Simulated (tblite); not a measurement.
**Saddle-point search of B$_{2}$H$_{7}$ (charge −1)**

B$_{2}$H$_{7}$, charge −1, computed with GFN2-xTB saddle search (eigenvector following) and harmonic vibrations, gas phase (tblite 0.8.0).

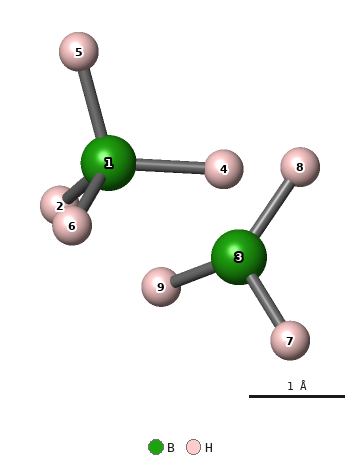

Fig. 1: The input geometry (ball-and-stick view, seen at a tilt; atoms are numbered from 1 in the order of the input). Bond lengths as drawn: B–H 1.18 to 1.22 Å.

## The input
```
{"job": {"xc": "GFN2-xTB", "basis": "xTB", "kind": "saddle"}, "charge": -1, "multiplicity": 1}
B      1.016093     0.248547    -0.669359
H      0.885397    -0.758454    -0.000960
B     -1.133715    -0.282448     0.749402
H      0.042479     0.968831    -0.596625
H      1.977255     0.863448    -0.244651
H      1.159594    -0.082762    -1.830969
H     -1.921524    -0.306292    -0.124301
H     -1.129190     0.664106     1.449961
H     -0.896388    -1.314975     1.267501
```

The first line tells a small driver script what to run in tblite; the rest is the geometry in Å.

Command:
```bash
OMP_NUM_THREADS=1 python <driver script> task.json out
```

## Log
```
step      E/eV     max force
  0    -168.90916   0.0488
  1    -168.91044   0.0045
  2    -168.91049   0.0278
  3    -168.91050   0.0078
  4    -168.91061   0.0208
  5    -168.91079   0.0239
  6    -168.91105   0.0122
  7    -168.91124   0.0390
  8    -168.91120   0.0037
lowest wavenumbers (cm-1): -710.7 30.2 200.4 215.6 593.3 637.4
```

## Trajectory as extended XYZ (Å, eV, eV/Å), 9 frames, from step=0 to step=8
```
9
Properties=species:S:1:pos:R:3:forces:R:3 step=0 energy=-168.90916
B     1.0161    0.2485   -0.6694    0.0030   0.0060   0.0120
H     0.8854   -0.7585   -0.0010   -0.0270   0.0120   0.0050
B    -1.1337   -0.2824    0.7494   -0.0100  -0.0020   0.0270
H     0.0425    0.9688   -0.5966    0.0140   0.0350  -0.0310
H     1.9773    0.8634   -0.2447    0.0290   0.0040  -0.0060
H     1.1596   -0.0828   -1.8310    0.0240  -0.0080  -0.0340
H    -1.9215   -0.3063   -0.1243   -0.0100  -0.0120   0.0050
H    -1.1292    0.6641    1.4500   -0.0070  -0.0200   0.0050
H    -0.8964   -1.3150    1.2675   -0.0160  -0.0160   0.0170
9
Properties=species:S:1:pos:R:3:forces:R:3 step=1 energy=-168.91044
B     1.0335    0.2485   -0.6786    0.0010   0.0010  -0.0030
H     0.9010   -0.7654   -0.0211   -0.0010   0.0020  -0.0010
B    -1.1597   -0.2824    0.7645    0.0000  -0.0040   0.0020
H     0.0566    0.9683   -0.5929    0.0030   0.0010  -0.0020
H     1.9987    0.8597   -0.2535    0.0000  -0.0010   0.0000
H     1.1758   -0.0669   -1.8474    0.0000   0.0000   0.0020
H    -1.9420   -0.3203   -0.1129    0.0010  -0.0010   0.0020
H    -1.1621    0.6676    1.4582   -0.0010  -0.0010   0.0000
H    -0.9019   -1.3090    1.2837   -0.0020   0.0030   0.0000
9
Properties=species:S:1:pos:R:3:forces:R:3 step=2 energy=-168.91049
B     1.0347    0.2482   -0.6800   -0.0010  -0.0040  -0.0010
H     0.8890   -0.7812   -0.0488    0.0000   0.0120  -0.0080
B    -1.1609   -0.2816    0.7672   -0.0100   0.0040   0.0010
H     0.0707    0.9830   -0.5676    0.0080  -0.0120   0.0020
H     2.0141    0.8310   -0.2458   -0.0080  -0.0060  -0.0070
H     1.1622   -0.0385   -1.8586    0.0010   0.0060   0.0150
H    -1.9294   -0.3559   -0.1209    0.0170   0.0010   0.0220
H    -1.1935    0.6847    1.4395   -0.0020  -0.0210  -0.0140
H    -0.8871   -1.2897    1.3150   -0.0040   0.0190  -0.0100
9
Properties=species:S:1:pos:R:3:forces:R:3 step=3 energy=-168.91050
B     1.0344    0.2482   -0.6799    0.0000  -0.0010   0.0000
H     0.8922   -0.7764   -0.0411    0.0000   0.0040  -0.0030
B    -1.1606   -0.2818    0.7668   -0.0030   0.0010   0.0010
H     0.0659    0.9776   -0.5771    0.0030  -0.0030   0.0010
H     2.0084    0.8402   -0.2473   -0.0030  -0.0020  -0.0020
H     1.1685   -0.0471   -1.8551    0.0000   0.0020   0.0040
H    -1.9339   -0.3444   -0.1172    0.0050   0.0000   0.0060
H    -1.1831    0.6791    1.4457   -0.0010  -0.0060  -0.0040
H    -0.8918   -1.2956    1.3051   -0.0010   0.0060  -0.0030
9
Properties=species:S:1:pos:R:3:forces:R:3 step=4 energy=-168.91061
B     1.0338    0.2479   -0.6806    0.0010  -0.0020   0.0010
H     0.8787   -0.7892   -0.0646    0.0000   0.0110  -0.0060
B    -1.1596   -0.2809    0.7683   -0.0070   0.0020   0.0020
H     0.0769    0.9897   -0.5571    0.0070  -0.0080   0.0020
H     2.0191    0.8152   -0.2391   -0.0080  -0.0060  -0.0060
H     1.1579   -0.0230   -1.8630    0.0010   0.0040   0.0100
H    -1.9216   -0.3741   -0.1232    0.0120   0.0010   0.0170
H    -1.2071    0.6930    1.4286   -0.0010  -0.0170  -0.0120
H    -0.8781   -1.2786    1.3307   -0.0040   0.0160  -0.0080
9
Properties=species:S:1:pos:R:3:forces:R:3 step=5 energy=-168.91079
B     1.0331    0.2477   -0.6812    0.0010  -0.0010   0.0020
H     0.8638   -0.8006   -0.0880    0.0000   0.0120  -0.0060
B    -1.1584   -0.2801    0.7696   -0.0080   0.0020   0.0030
H     0.0885    1.0016   -0.5373    0.0080  -0.0090   0.0020
H     2.0292    0.7893   -0.2316   -0.0100  -0.0070  -0.0070
H     1.1479    0.0012   -1.8699    0.0010   0.0040   0.0110
H    -1.9089   -0.4041   -0.1278    0.0130   0.0010   0.0190
H    -1.2311    0.7055    1.4106   -0.0010  -0.0200  -0.0130
H    -0.8640   -1.2605    1.3554   -0.0050   0.0180  -0.0100
9
Properties=species:S:1:pos:R:3:forces:R:3 step=6 energy=-168.91105
B     1.0323    0.2477   -0.6816    0.0000   0.0000   0.0010
H     0.8476   -0.8100   -0.1108    0.0000   0.0060  -0.0030
B    -1.1572   -0.2794    0.7706   -0.0040   0.0010   0.0010
H     0.1012    1.0135   -0.5171    0.0040  -0.0050   0.0010
H     2.0392    0.7624   -0.2252   -0.0050  -0.0040  -0.0040
H     1.1381    0.0252   -1.8755    0.0000   0.0020   0.0050
H    -1.8961   -0.4342   -0.1308    0.0060   0.0000   0.0090
H    -1.2551    0.7164    1.3916   -0.0010  -0.0100  -0.0070
H    -0.8499   -1.2415    1.3790   -0.0020   0.0090  -0.0040
9
Properties=species:S:1:pos:R:3:forces:R:3 step=7 energy=-168.91124
B     1.0313    0.2476   -0.6823    0.0010  -0.0020   0.0030
H     0.8253   -0.8236   -0.1429    0.0010   0.0210  -0.0090
B    -1.1556   -0.2786    0.7720   -0.0130   0.0020   0.0040
H     0.1188    1.0300   -0.4890    0.0130  -0.0160   0.0020
H     2.0530    0.7250   -0.2161   -0.0170  -0.0100  -0.0130
H     1.1245    0.0591   -1.8836    0.0030   0.0060   0.0190
H    -1.8785   -0.4765   -0.1350    0.0200   0.0050   0.0320
H    -1.2886    0.7319    1.3649    0.0010  -0.0340  -0.0190
H    -0.8301   -1.2149    1.4121   -0.0090   0.0290  -0.0180
9
Properties=species:S:1:pos:R:3:forces:R:3 step=8 energy=-168.91120
B     1.0319    0.2477   -0.6818    0.0000   0.0000   0.0000
H     0.8383   -0.8148   -0.1235    0.0000   0.0020  -0.0020
B    -1.1566   -0.2792    0.7710   -0.0010   0.0000   0.0000
H     0.1086    1.0200   -0.5058    0.0020  -0.0010   0.0010
H     2.0446    0.7471   -0.2220   -0.0010  -0.0020  -0.0010
H     1.1328    0.0388   -1.8783    0.0000   0.0010   0.0010
H    -1.8891   -0.4512   -0.1319    0.0020  -0.0010   0.0030
H    -1.2685    0.7220    1.3805   -0.0010  -0.0030  -0.0020
H    -0.8420   -1.2305    1.3918    0.0000   0.0030  -0.0010
```

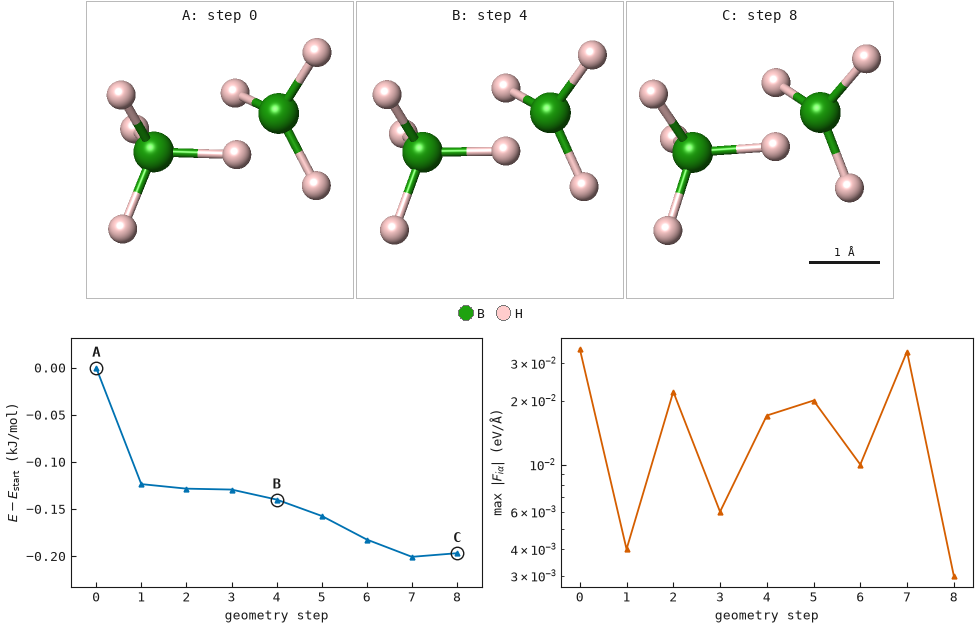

Fig. 2: Frames of the saddle-point search (ball-and-stick view, seen at a tilt) above the curves, on which the letters mark them (steps are counted from 0).

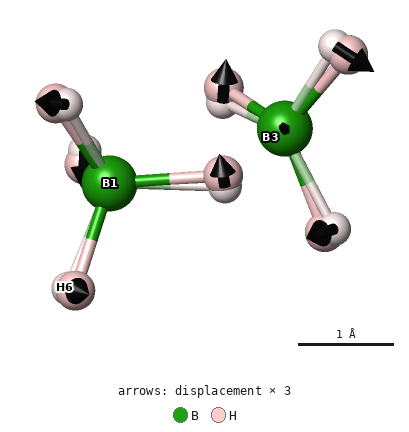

Fig. 3: Start (faint) and end (solid) with the displacements as black arrows, magnified 3 times (ball-and-stick view, seen at a tilt). The two geometries are laid on each other by the best rigid fit. The atom that moves furthest after the best rigid fit is H8 (0.17 Å). By element the largest moves are H 0.17 Å, B 0.03 Å. After 8 geometry steps the energy has fallen by 0.20 kJ/mol. Largest force component: 0.035 eV/Å at the start, 0.003 eV/Å at the end. (Atoms are counted from 1 in the order of the input.)

## Key numbers

| quantity | value |
| --- | --- |
| outcome | converged |
| total energy | −168.9112 eV |
| point group | C1 |
| hardware | 1 CPU thread, shared host |
| wall time | 0.69 s |
| peak memory | 0.18 GiB |

Hardware used: one thread of Arm Neoverse V1. The machine was shared with other jobs.
